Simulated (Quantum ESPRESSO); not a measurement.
# AlN/Al(1-x)Ga(x)N (10-10) interfaces, on the lattice of AlN: a series in the share x of Ga, part 3 of 9

Wanted: a table for AlN/Al(1-x)Ga(x)N (10-10) interfaces, on the lattice of AlN against the share x of Ga, and what can be fitted to it.

Quantum ESPRESSO 7.5; plane-wave DFT, LDA, GBRV ultrasoft pseudopotentials.

So far. Step 2 (Relaxing cell and ions of the reference):  The last row is no step: it is a fresh SCF in the final cell with a new plane-wave basis, -1 meV from the row before.

## Step 5: Variable-cell relaxation, 0.25

What the set-up leaves free in this member is relaxed.

System of this step: Al(1-x)Ga(x)N, x = 1/4, ordered (10-10) cell. Symmetry: Pm, No. 6, monoclinic system. Conventional cell: a = 4.952 Å, b = 3.092 Å, c = 5.356 Å, α = 90.00°, β = 90.00°, γ = 90.00°. Ga has 4 N at 1.88 to 1.89 Å nearest. Nearest to N lie 3 Al at 1.88 Å and 1 Ga at 1.89 Å. Nearest to Al lie 4 N at 1.88 to 1.89 Å. Nearest to N lie 2 Al at 1.88 to 1.89 Å and 2 Ga at 1.88 Å. Al has 4 N at 1.88 to 1.89 Å nearest. N has 4 Al at 1.88 to 1.89 Å nearest. Farther neighbours and most contacts between anions are not listed.

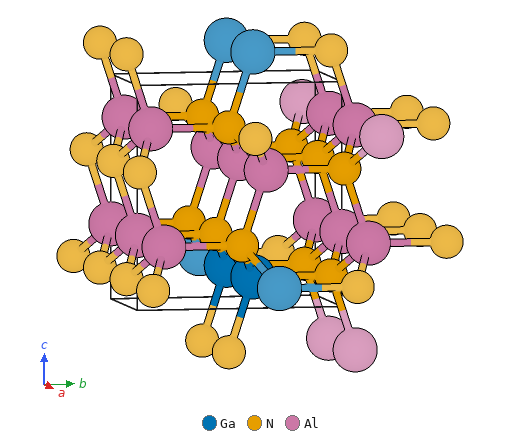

The cell of this step (gallium blue, nitrogen orange, aluminium pink). 2×1×1 cells are drawn. Some periodic images of atoms are drawn too.

m0.relax.in reads:

```
&control
  prefix = 'm0.relax'
  outdir = './out'
  pseudo_dir = './pseudo'
  nstep = 70
  forc_conv_thr = 0.0004
  calculation = 'vc-relax'
/
&system
  ibrav = 0
  nat = 8
  ntyp = 3
  ecutwfc = 48
  ecutrho = 240
  occupations = 'smearing'
  smearing = 'fd'
  degauss = 0.002
/
&electrons
  conv_thr = 1e-09
  mixing_beta = 0.4
  electron_maxstep = 120
/
&ions
/
&cell
  cell_dofree = 'z'
  press_conv_thr = 0.4
/
ATOMIC_SPECIES
  Ga  69.7230  ga_lda_v1.4.uspp.F.UPF
  N   14.0070  n_lda_v1.2.uspp.F.UPF
  Al  26.9815  al_lda_v1.uspp.F.UPF
CELL_PARAMETERS angstrom
  3.09241662500000 0.00000000000000 0.00000000000000
  0.00000000000000 4.95246770000012 0.00000000000000
  0.00000000000000 0.00000000000000 5.35621903900013
ATOMIC_POSITIONS crystal
  Ga  0.500000000000 0.500000000000 0.166666666700
  N   0.500000000000 0.882000000000 0.166666666700
  Al  0.000000000000 0.000000000000 0.333333333300
  N   0.000000000000 0.382000000000 0.333333333300
  Al  0.000000000000 0.500000000000 0.666666666700
  N   0.000000000000 0.882000000000 0.666666666700
  Al  0.500000000000 0.000000000000 0.833333333300
  N   0.500000000000 0.382000000000 0.833333333300
K_POINTS automatic
  5 3 3 0 0 0
```

Launch:

```sh
$ OMP_NUM_THREADS=1 mpirun -n 4 pw.x -nk 2 -in m0.relax.in > m0.relax.out
```

The log of the run:

```text
[banner, memory and clock lines left out]
Program PWSCF v.7.5 starts

          URL

     Message from routine setup:
     using ibrav=0 with symmetry is DISCOURAGED, use correct ibrav instead

     bravais-lattice index     =            0
     lattice parameter (alat)  =       5.8438  a.u.
     unit-cell volume          =     553.5726 (a.u.)^3
     number of atoms/cell      =            8
     number of atomic types    =            3
     number of electrons       =        48.00
     number of Kohn-Sham states=           29
     kinetic-energy cutoff     =      48.0000  Ry
     charge density cutoff     =     240.0000  Ry
     scf convergence threshold =      1.0E-09
     mixing beta               =       0.4000
     number of iterations used =            8  plain     mixing
     energy convergence thresh.=      1.0E-04
     force convergence thresh. =      4.0E-04
     press convergence thresh. =      4.0E-01
     Exchange-correlation= SLA  PZ   NOGX NOGC
                           (   1   1   0   0   0   0   0)
     nstep                     =           70

     celldm(1)=   5.843820  celldm(2)=   0.000000  celldm(3)=   0.000000
     celldm(4)=   0.000000  celldm(5)=   0.000000  celldm(6)=   0.000000

     crystal axes: (cart. coord. in units of alat)
               a(1) = (   1.000000   0.000000   0.000000 )
               a(2) = (   0.000000   1.601488   0.000000 )
               a(3) = (   0.000000   0.000000   1.732050 )

     reciprocal axes: (cart. coord. in units 2 pi/alat)
               b(1) = (  1.000000  0.000000  0.000000 )
               b(2) = (  0.000000  0.624419  0.000000 )
               b(3) = (  0.000000  0.000000  0.577351 )

     PseudoPot. # 1 for Ga read from file:
     ./pseudo/ga_lda_v1.4.uspp.F.UPF
     Pseudo is Ultrasoft + core correction, Zval = 19.0
     Generated by new atomic code, or converted to UPF format
     Using radial grid of  871 points,  6 beta functions with:
                l(1) =   0
                l(2) =   0
                l(3) =   1
                l(4) =   1
                l(5) =   2
                l(6) =   2
     Q(r) pseudized with  8 coefficients,  rinner =    1.250   1.250   1.250
                                                       1.250   1.250

     PseudoPot. # 2 for N  read from file:
     ./pseudo/n_lda_v1.2.uspp.F.UPF
     Pseudo is Ultrasoft + core correction, Zval =  5.0
     Generated by new atomic code, or converted to UPF format
     Using radial grid of  729 points,  4 beta functions with:
                l(1) =   0
                l(2) =   0
                l(3) =   1
                l(4) =   1
     Q(r) pseudized with  8 coefficients,  rinner =    0.900   0.900   0.900

     PseudoPot. # 3 for Al read from file:
     ./pseudo/al_lda_v1.uspp.F.UPF
     Pseudo is Ultrasoft + core correction, Zval =  3.0
     Generated by new atomic code, or converted to UPF format
     Using radial grid of  893 points,  3 beta functions with:
                l(1) =   0
                l(2) =   1
                l(3) =   2
     Q(r) pseudized with  8 coefficients,  rinner =    0.900   0.900   0.900
                                                       0.900   0.900

     atomic species   valence    mass     pseudopotential
     Ga               19.00    69.72300     Ga( 1.00)
     N                 5.00    14.00700     N ( 1.00)
     Al                3.00    26.98150     Al( 1.00)

      2 Sym. Ops. (no inversion) found

   Cartesian axes

     site n.     atom                  positions (alat units)
         1        Ga     tau(   1) = (   0.5000000   0.8007439   0.2886749  )
         2        N      tau(   2) = (   0.5000000   1.4125123   0.2886749  )
         3        Al     tau(   3) = (   0.0000000   0.0000000   0.5773499  )
         4        N      tau(   4) = (   0.0000000   0.6117684   0.5773499  )
         5        Al     tau(   5) = (   0.0000000   0.8007439   1.1546997  )
         6        N      tau(   6) = (   0.0000000   1.4125123   1.1546997  )
         7        Al     tau(   7) = (   0.5000000   0.0000000   1.4433747  )
         8        N      tau(   8) = (   0.5000000   0.6117684   1.4433747  )

     number of k points=    15  Fermi-Dirac smearing, width (Ry)=  0.0020
                       cart. coord. in units 2pi/alat
        k(    1) = (   0.0000000   0.0000000   0.0000000), wk =   0.0444444
        k(    2) = (   0.0000000   0.0000000   0.1924502), wk =   0.0888889
        k(    3) = (   0.0000000   0.2081398   0.0000000), wk =   0.0888889
        k(    4) = (   0.0000000   0.2081398   0.1924502), wk =   0.0888889
        k(    5) = (   0.2000000   0.0000000   0.0000000), wk =   0.0888889
        k(    6) = (   0.2000000   0.0000000   0.1924502), wk =   0.1777778
        k(    7) = (   0.2000000   0.2081398   0.0000000), wk =   0.1777778
        k(    8) = (   0.2000000   0.2081398   0.1924502), wk =   0.1777778
        k(    9) = (   0.4000000   0.0000000   0.0000000), wk =   0.0888889
        k(   10) = (   0.4000000   0.0000000   0.1924502), wk =   0.1777778
        k(   11) = (   0.4000000   0.2081398   0.0000000), wk =   0.1777778
        k(   12) = (   0.4000000   0.2081398   0.1924502), wk =   0.1777778
        k(   13) = (   0.0000000   0.2081398  -0.1924502), wk =   0.0888889
        k(   14) = (  -0.2000000   0.2081398  -0.1924502), wk =   0.1777778
        k(   15) = (  -0.4000000   0.2081398  -0.1924502), wk =   0.1777778

     Dense  grid:    34659 G-vectors     FFT dimensions: (  30,  48,  50)

     Smooth grid:    24861 G-vectors     FFT dimensions: (  25,  45,  45)

     Initial potential from superposition of free atoms

     starting charge      46.9934, renormalised to      48.0000
     Starting wfcs are   40 randomized atomic wfcs

     per-process dynamical memory:    31.8 Mb

     Self-consistent Calculation

     iteration #  1     ecut=    48.00 Ry     beta= 0.40
     Davidson diagonalization with overlap
     ethr =  1.00E-02,  avg # of iterations =  3.5

     total energy              =    -515.55354199 Ry
     estimated scf accuracy    <       2.92651202 Ry

     iteration #  2     ecut=    48.00 Ry     beta= 0.40
     Davidson diagonalization with overlap
     ethr =  6.10E-03,  avg # of iterations =  2.0

     total energy              =    -516.27624346 Ry
     estimated scf accuracy    <       0.10267574 Ry

     iteration #  3     ecut=    48.00 Ry     beta= 0.40
     Davidson diagonalization with overlap
     ethr =  2.14E-04,  avg # of iterations =  4.8

     total energy              =    -516.27406645 Ry
     estimated scf accuracy    <       0.02478817 Ry

[...]
Davidson diagonalization with overlap
     ethr =  9.28E-10,  avg # of iterations =  2.0

     total energy              =    -516.28184274 Ry
     estimated scf accuracy    <       0.00000003 Ry

     iteration # 10     ecut=    48.00 Ry     beta= 0.40
     Davidson diagonalization with overlap
     ethr =  7.09E-11,  avg # of iterations =  2.4

     total energy              =    -516.28184274 Ry
     estimated scf accuracy    <          6.0E-09 Ry

     iteration # 11     ecut=    48.00 Ry     beta= 0.40
     Davidson diagonalization with overlap
     ethr =  1.24E-11,  avg # of iterations =  3.1

     total energy              =    -516.28184274 Ry
     estimated scf accuracy    <          4.2E-10 Ry

     iteration # 12     ecut=    48.00 Ry     beta= 0.40
     Davidson diagonalization with overlap
     ethr =  8.67E-13,  avg # of iterations =  2.5

     total energy              =    -516.28184275 Ry
     estimated scf accuracy    <          9.2E-11 Ry

     iteration # 13     ecut=    48.00 Ry     beta= 0.40
     Davidson diagonalization with overlap
     ethr =  1.91E-13,  avg # of iterations =  2.0

     End of self-consistent calculation

          k = 0.0000 0.0000 0.0000 (  3143 PWs)   bands (ev):

   -83.6774 -83.6755 -83.6674  -7.3001  -5.8544  -5.8091  -4.7859  -4.7388
    -4.6402  -4.5466  -3.8212  -3.4602   1.6727   2.3190   3.6760   4.4851
     5.8759   6.1942   7.1648   7.2262   7.4505   8.0385   8.1830   8.2442
    12.0042  13.7221  14.2188  14.2604  16.0144

          k = 0.0000 0.0000 0.1907 (  3154 PWs)   bands (ev):

   -83.6774 -83.6756 -83.6674  -6.9694  -6.2060  -5.7238  -5.0965  -4.7394
    -4.6469  -4.5468  -3.8696  -3.3991   2.1148   3.1765   3.4563   4.6258
     5.6902   6.1537   6.6660   6.8306   7.1979   7.5769   8.0286   8.0664
    13.2894  14.2159  14.8937  15.2683  15.9585

          k = 0.0000 0.2081 0.0000 (  3136 PWs)   bands (ev):

   -83.6773 -83.6755 -83.6673  -6.9010  -6.0338  -5.7803  -5.0179  -4.7396
    -4.6529  -4.5480  -4.0672  -3.6261   1.8414   2.6493   3.3480   5.7927
     6.2120   6.3316   6.9774   7.0256   7.3435   7.4226   7.8531   7.9908
    12.8914  13.5371  13.9337  14.4752  16.8488

          k = 0.0000 0.2081 0.1907 (  3151 PWs)   bands (ev):

   -83.6774 -83.6756 -83.6674  -6.6162  -6.0590  -5.7383  -5.3087  -4.7401
    -4.6371  -4.5481  -4.2157  -3.8859   2.6560   3.3834   3.7965   5.3487
     5.6329   6.2180   6.4630   7.0211   7.1418   7.2510   7.4349   7.7430
    13.6355  14.0760  14.4821  15.4474  16.3256

          k = 0.2000 0.0000 0.0000 (  3151 PWs)   bands (ev):

   -83.6773 -83.6760 -83.6674  -6.9329  -5.8098  -5.6873  -4.8435  -4.6159
    -4.5937  -4.4830  -3.6989  -3.3176   2.1236   2.7056   3.8753   4.5606
     4.8926   5.8110   6.0426   6.1966   6.3062   7.0666   7.7930   8.0249
    13.3054  13.6915  15.3973  15.7161  16.8315

          k = 0.2000 0.0000 0.1907 (  3134 PWs)   bands (ev):

   -83.6773 -83.6759 -83.6673  -6.6476  -6.0210  -5.6469  -4.9980  -4.6465
    -4.6147  -4.5878  -3.7426  -3.2660   2.5430   3.4866   3.7781   4.0031
     4.7516   5.4798   5.6741   6.5061   6.7193   6.9902   7.6829   7.7713
    13.9970  14.5302  15.3741  15.6590  16.3553

          k = 0.2000 0.2081 0.0000 (  3130 PWs)   bands (ev):

   -83.6773 -83.6759 -83.6674  -6.5806  -5.8690  -5.6935  -4.9482  -4.6376
    -4.5988  -4.5813  -3.9552  -3.4476   2.2395   2.9686   3.5330   4.4677
     5.4380   5.5780   6.2626   6.5305   6.8808   7.1117   7.4460   7.5643
    13.8950  14.2578  15.3186  15.5264  16.3260

          k = 0.2000 0.2081 0.1907 (  3141 PWs)   bands (ev):

   -83.6773 -83.6760 -83.6674  -6.3545  -5.9229  -5.5949  -5.1401  -4.6429
    -4.6041  -4.5898  -4.0512  -3.6963   2.7550   3.3339   3.6432   4.8168
     5.2216   5.7017   5.7866   6.2083   6.6020   7.1574   7.4133   7.4733
    14.0973  14.6675  14.8179  15.3450  16.3600

          k = 0.4000 0.0000 0.0000 (  3123 PWs)   bands (ev):

   -83.6772 -83.6766 -83.6673  -6.1776  -5.7413  -5.4894  -4.7818  -4.6586
    -4.5867  -4.1662  -3.4431  -3.2131   2.9469   3.2473   3.7077   4.0471
     4.1254   4.3660   5.1152   5.7070   5.8395   5.9623   6.8715   7.2043
    13.3003  14.8268  15.2632  16.1444  16.4251

          k = 0.4000 0.0000 0.1907 (  3136 PWs)   bands (ev):

   -83.6773 -83.6766 -83.6674  -6.1142  -5.7157  -5.4866  -4.7817  -4.6420
    -4.5854  -4.2215  -3.5515  -3.1949   2.4151   2.8883   3.6509   3.9399
     4.3047   4.6659   5.1192   5.8857   6.2396   6.7559   6.9007   7.4558
    13.7271  13.9713  14.4562  14.6897  15.5578

          k = 0.4000 0.2081 0.0000 (  3123 PWs)   bands (ev):

   -83.6773 -83.6765 -83.6673  -6.0634  -5.6383  -5.4443  -4.7939  -4.6413
    -4.5878  -4.1618  -3.7522  -3.2835   2.4500   3.1769   3.2419   3.6932
     3.8887   4.9034   5.5111   5.7070   6.3586   6.6658   7.0796   7.4427
    14.4464  14.6538  14.8094  15.6536  16.2493

          k = 0.4000 0.2081 0.1907 (  3115 PWs)   bands (ev):

   -83.6773 -83.6765 -83.6673  -6.0368  -5.6127  -5.4010  -4.8057  -4.6408
    -4.5732  -4.1800  -3.7673  -3.3423   1.9716   2.5292   2.8774   3.3439
     5.0727   5.6007   6.0323   6.2265   6.3702   6.9296   7.1277   7.2569
    13.3333  13.5511  14.1021  14.6303  16.2947

          k = 0.0000 0.2081-0.1907 (  3151 PWs)   bands (ev):

   -83.6773 -83.6756 -83.6675  -6.6161  -6.0112  -5.8455  -5.2256  -4.7401
    -4.6405  -4.5481  -4.2162  -3.9096   2.7379   3.3166   3.7486   5.3415
     5.6503   6.2227   6.4707   7.0560   7.1811   7.2011   7.4290   7.7706
    13.4088  14.1219  14.6438  15.3991  16.3867

          k =-0.2000 0.2081-0.1907 (  3141 PWs)   bands (ev):

   -83.6773 -83.6760 -83.6674  -6.3670  -5.8573  -5.6863  -5.0734  -4.6637
    -4.6028  -4.5815  -4.0792  -3.6879   2.7769   3.3391   3.6424   4.7417
     5.2558   5.6689   5.7641   6.2410   6.6165   7.2589   7.3299   7.5012
    14.0702  14.6119  14.8796  15.3903  16.1534

          k =-0.4000 0.2081-0.1907 (  3115 PWs)   bands (ev):

   -83.6772 -83.6765 -83.6673  -6.0469  -5.5914  -5.4233  -4.7531  -4.6506
    -4.5888  -4.1844  -3.7809  -3.3436   1.9514   2.6035   2.9049   3.2565
     5.0845   5.5515   6.0584   6.2267   6.3487   6.9395   7.1543   7.2865
    13.1262  13.6346  14.2488  14.6013  16.2203

     the Fermi energy is    10.8041 ev

!    total energy              =    -516.28184275 Ry
     estimated scf accuracy    <          6.7E-12 Ry
     smearing contrib. (-TS)   =       0.00000000 Ry
     internal energy E=F+TS    =    -516.28184275 Ry

     The total energy is F=E-TS. E is the sum of the following terms:
     one-electron contribution =    -444.62473701 Ry
     hartree contribution      =     249.34682327 Ry
     xc contribution           =     -82.74052463 Ry
     ewald contribution        =    -238.26340438 Ry

     convergence has been achieved in  13 iterations

     Forces acting on atoms (cartesian axes, Ry/au):

     atom    1 type  1   force =     0.00000000    0.00015870    0.00012511
     atom    2 type  2   force =     0.00000000    0.00014222    0.00007533
     atom    3 type  3   force =     0.00000000    0.00018838   -0.00009317
     atom    4 type  2   force =     0.00000000   -0.00024308    0.00011864
     atom    5 type  3   force =     0.00000000    0.00000876   -0.00002353
     atom    6 type  2   force =     0.00000000    0.00017682   -0.00031170
     atom    7 type  3   force =     0.00000000   -0.00024082    0.00001876
     atom    8 type  2   force =     0.00000000   -0.00019098    0.00009056

     Total force =     0.000645     Total SCF correction =     0.000015

     Computing stress (Cartesian axis) and pressure

          total   stress  (Ry/bohr**3)                   (kbar)     P=       23.23
   0.00017297   0.00000000   0.00000000           25.45        0.00        0.00
   0.00000000   0.00030044   0.00000506            0.00       44.20        0.74
   0.00000000   0.00000506   0.00000041            0.00        0.74        0.06

     XML data file, charge density, pseudopotentials, collected wavefunctions

                                        0.00s GPU  (    2630 calls)
```

Wall time 50 s (4 MPI ranks of Arm Neoverse V2, shared host); peak memory 0.37 GiB; 3.3 min of CPU time.

Relaxation path:

| step | energy less that of the first step (eV) | largest force (eV/Å) | volume (Å³) |
| --- | --- | --- | --- |
| 1 | 0.0000 | 1.2044 | 82.03 |
| 2 | -0.0591 | 0.5362 | 82.62 |
| 3 | -0.0742 | 0.1240 | 82.77 |
| 4 | -0.0751 | 0.0535 | 82.78 |
| 5 | -0.0754 | 0.0235 | 82.77 |
| 6 | -0.0754 | 0.0162 | 82.77 |
| 7 | -0.0755 | 0.0111 | 82.77 |
| 8 | -0.0755 | 0.0091 | 82.77 |
| 9 | -0.0765 | 0.0092 | 82.77 |

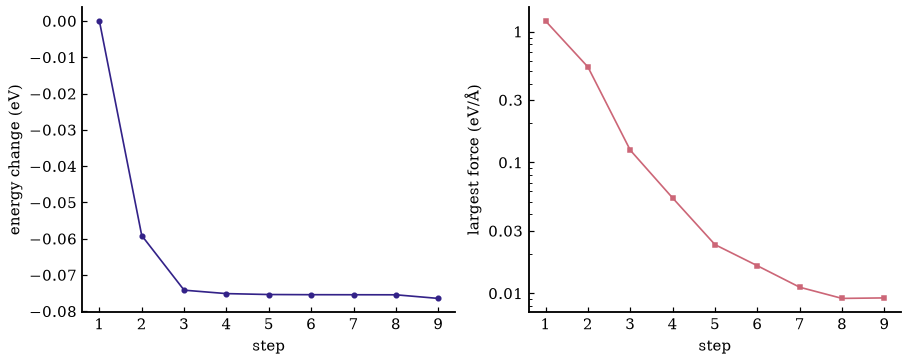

Energy and largest force along the relaxation.

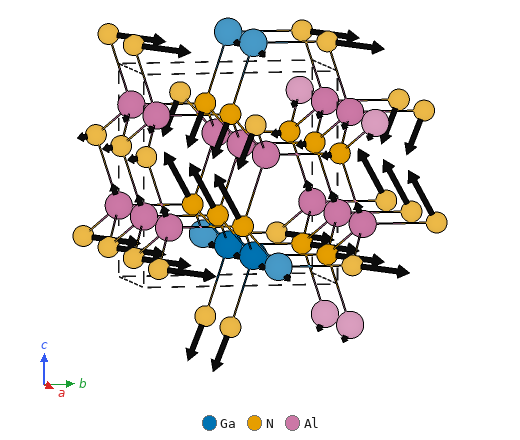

Displacements in the relaxation, exaggerated, measured against the changing cell; the longest in the cell stands for 0.05 Å. 2×1×1 cells are drawn. Some periodic images of atoms are drawn too.

| cell as run | before | after | change |
| --- | --- | --- | --- |
| a (Å) | 3.092 | 3.092 | -0.0 % |
| b (Å) | 4.952 | 4.952 | -0.0 % |
| c (Å) | 5.356 | 5.405 | +0.9 % |
| volume (Å³/atom) | 10.25 | 10.35 | +0.9 % |

The atoms that moved most (Å, as changes of fractional coordinates times the final cell):

| atom | dx | dy | dz | length |
| --- | --- | --- | --- | --- |
| N4 | 0.000 | -0.022 | 0.040 | 0.046 |
| N2 | 0.000 | 0.044 | -0.007 | 0.045 |
| N8 | 0.000 | -0.013 | -0.032 | 0.035 |
| Al3 | 0.000 | -0.003 | 0.010 | 0.010 |
| N6 | 0.000 | -0.009 | -0.001 | 0.010 |
| Al7 | 0.000 | -0.003 | -0.007 | 0.007 |
| Ga1 | 0.000 | 0.004 | -0.005 | 0.007 |

 The last row is no step: it is a fresh SCF in the final cell with a new plane-wave basis, -1 meV from the row before.

Numbers from this step:

* free energy: -7024.3723 eV
* Fermi energy: 10.80 eV

(Continued in part 4 of 9.)

[Logs are printed without paths, hosts, clocks, repeated set-up lines and the standing remarks that a program may print on its own settings, such as how far it seeks lower states.]

[Hosts, paths, dates, database ids (printed as entryN), source tags and the programs' standing remarks are cut or masked in the printed files.]

[Maps of the electrostatic potential energy from the unnamed code leave out the sawtooth potential of an applied field or a dipole correction, so their vacuum need not be flat; planar profiles and work functions include it.]
